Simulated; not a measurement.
A series of calculations on C₃H₇NSi

Part 1: Relaxation

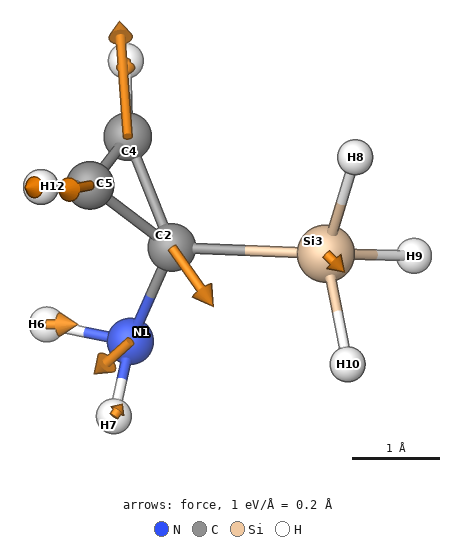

Starting geometry of C3H7NSi with the computed forces as orange arrows. A ball-and-stick model, seen at a tilt.

The run was meant to prepare an end point of a later path (torsion) calculation, from a guessed geometry; whether the relaxed structure still is that end point isn't judged here.

Theory: RKS r2SCAN/def2-SVP. (no spin polarisation; force threshold 0.015 eV/Å; at most 40 steps)

### Is this structure relaxed? If not, where do the atoms go?

It isn't relaxed: the largest force vector, on a C atom, is 8.46 eV/Å. The final displacements have little in common with the starting forces (cosine between the two patterns 0.22). The energy falls by 17.4 kcal/mol in 9 accepted moves (10 points after the start). The largest force component goes from 6.6 to 0.01 eV/Å. The line search rejected the trial step at point 5 of the run, counted from 0. An H atom moves most after the best rigid fit: 0.28 Å. Largest moves by element: H 0.28 Å, C 0.16 Å, Si 0.10 Å, N 0.07 Å. Some distances before and after: C–C 1.386 → 1.503 Å, C–C 1.451 → 1.523 Å, C–C 1.245 → 1.305 Å, H–N 1.079 → 1.022 Å. Bond angles that change, for instance: N–C–Si 117.9° → 111.0°, Si–C–C 116.6° → 122.8°, H–N–H 101.9° → 107.1°.

Part 2: Relaxation

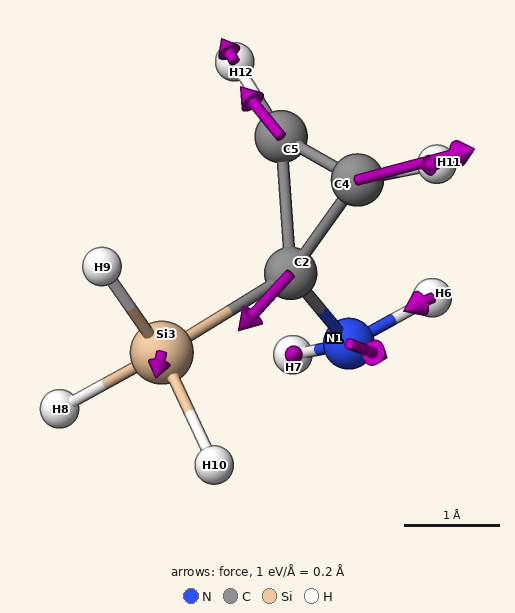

Starting geometry of C$_{3}$H$_{7}$NSi with the computed forces as purple arrows. Style: ball-and-stick. Shown from a free direction.

The run was meant to prepare an end point of a later path (torsion) calculation, from a guessed geometry; whether the relaxed structure still is that end point isn't judged here.

Method: RKS r2SCAN/def2-SVP. Settings: no spin polarisation; force threshold 0.015 eV/Å; at most 40 steps.

### Is this structure relaxed? If not, where do the atoms go?

It isn't relaxed: the largest force vector, on C4, is 8.45 eV/Å. The final displacements have little in common with the starting forces (cosine between the two patterns 0.23). After 8 geometry steps the energy has fallen by 17.5 kcal/mol. The largest force component goes from 6.6 to 0.015 eV/Å. The largest move after the best rigid fit is that of H7, 0.28 Å. Largest moves by element: H 0.28 Å, C 0.15 Å, Si 0.09 Å, N 0.06 Å. Among the contacts that change: C2–C4 1.386 → 1.502 Å, C2–C5 1.451 → 1.523 Å, C4–C5 1.245 → 1.305 Å, N1–H6 1.079 → 1.022 Å. Among the angles between lasting bonds that change: N1–C2–Si3 117.9° → 111.0°, Si3–C2–C5 116.6° → 122.8°, Si3–C2–C4 115.1° → 120.3°. The run took 39 s on 2 threads of Arm Neoverse V1, with other jobs on the host, peak memory 0.17 GiB.

Part 3: Path

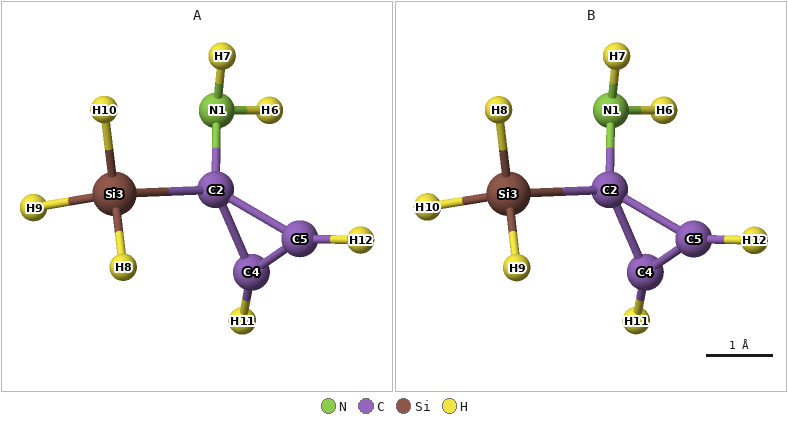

The two relaxed end points of a path for C3H7NSi. A ball-and-stick model, seen at a tilt.

Computed with an electronic-structure code, RKS r2SCAN/def2-SVP.

Set-up: 5 movable images; climbing image; force threshold 0.05 eV/Å; iteration limit 60.

Start:
```xyz
12

N    -0.7366    1.3935    0.2631
C    -0.1618    0.1214   -0.1299
Si    0.9635   -0.5641    1.2285
C    -1.0095   -0.8083   -0.9513
C    -0.0145   -0.2634   -1.5965
H    -1.3891    1.7310   -0.4474
H    -0.0109    2.1046    0.3663
H     1.7254   -1.7375    0.7021
H     0.1681   -0.9895    2.4204
H     1.9411    0.4810    1.6734
H    -1.9122   -1.4204   -0.9581
H     0.5134   -0.1034   -2.5366
```

End:
```xyz
12

N    -0.4104    1.5431    0.0670
C    -0.1467    0.1320   -0.1375
Si    0.9533   -0.5589    1.2391
C    -1.2436   -0.7091   -0.7261
C    -0.2310   -0.4977   -1.5221
H    -1.0521    1.8972   -0.6456
H     0.4500    2.0881   -0.0073
H     2.1642    0.3050    1.4247
H     1.4036   -1.9380    0.8774
H     0.2180   -0.6100    2.5401
H    -2.2472   -1.1053   -0.5661
H     0.2188   -0.6015   -2.5095
```

> What barrier does the band find between them, and by what path?

The two ends have the same energy, and the highest point, image 3, lies 0.076 eV above the start. The motion is a rotation about the C2–Si3 bond by about 120°. No bond forms or breaks between the ends. Bond angles that change up to the highest image, for instance: Si3–C2–C5 122.8° → 119.3°, N1–C2–Si3 111.0° → 114.4°. The band converged in 7 iterations. The largest component of the band force went from 7.4 to 0.038 eV/Å. The climbing image converged on the top of the path. Its vibrational analysis gives one imaginary mode (118i cm⁻¹), as a transition state must have.

Energies of the converged images:

```json
{"image": "0", "path (Å)": "0.00", "E (eV)": "0.000"}
{"image": "1", "path (Å)": "0.74", "E (eV)": "0.021"}
{"image": "2", "path (Å)": "1.49", "E (eV)": "0.059"}
{"image": "3", "path (Å)": "2.23", "E (eV)": "0.076"}
{"image": "4", "path (Å)": "2.99", "E (eV)": "0.059"}
{"image": "5", "path (Å)": "3.75", "E (eV)": "0.022"}
{"image": "6", "path (Å)": "4.51", "E (eV)": "0.000"}
```

The geometry at the top of the path:

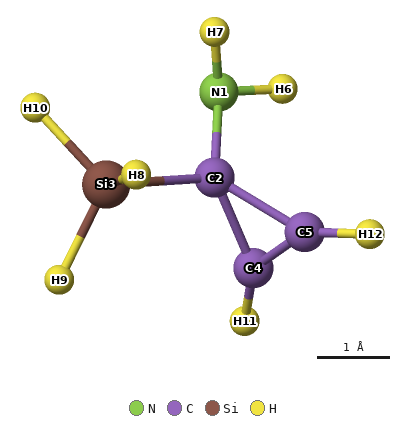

Cost: 2.6 min on 2 threads of Arm Neoverse V1, with other jobs on the host, peak memory 0.17 GiB.
